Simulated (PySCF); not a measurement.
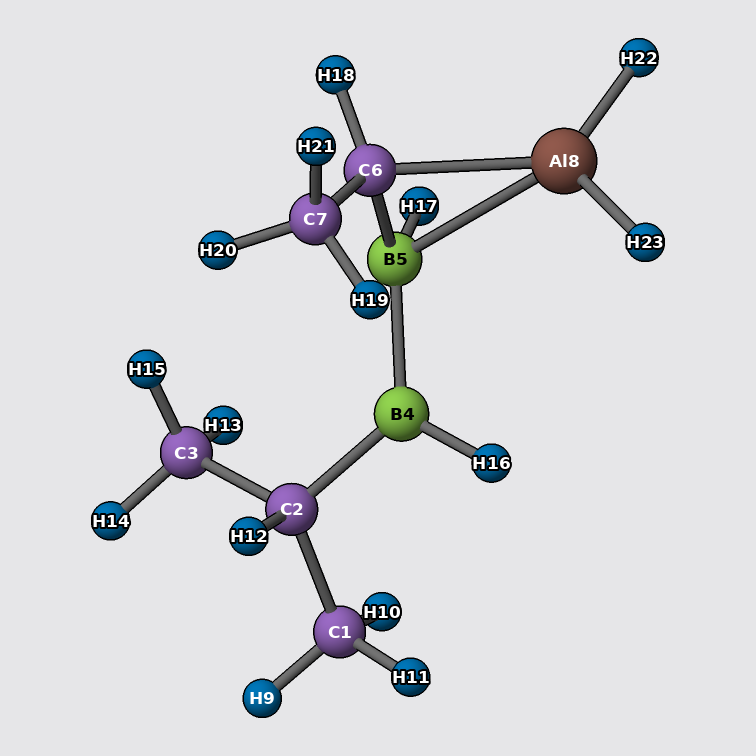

The questions are on Hirshfeld charges. The computed structure is the end point of a GFN2-xTB optimisation. No frequency run is at hand to confirm it as a minimum. Method: PBE0/pcSseg-1, gas phase (PySCF 2.14.0).

List the Hirshfeld charges.

| atom | value (e) |
| --- | --- |
| C1 | −0.12 |
| C2 | −0.08 |
| C3 | −0.12 |
| B4 | 0.11 |
| B5 | −0.01 |
| C6 | −0.17 |
| C7 | −0.12 |
| Al8 | 0.52 |
| H9 | 0.04 |
| H10 | 0.04 |
| H11 | 0.04 |
| H12 | 0.05 |
| H13 | 0.04 |
| H14 | 0.04 |
| H15 | 0.04 |
| H16 | −0.06 |
| H17 | −0.05 |
| H18 | 0.04 |
| H19 | 0.04 |
| H20 | 0.04 |
| H21 | 0.04 |
| H22 | −0.17 |
| H23 | −0.17 |

The geometry is semi-empirical. Around Al, B such bond lengths and angles can be off by a tenth of an ångström or more and by several degrees, and values that hang on the shape move with them.

The PBE0/pcSseg-1 NMR shielding run behind this (23 atoms in its input) took 92 s on one thread of Arm Neoverse N1, with a peak memory of 1.1 GiB. The host was shared with other jobs, which can slow a run.
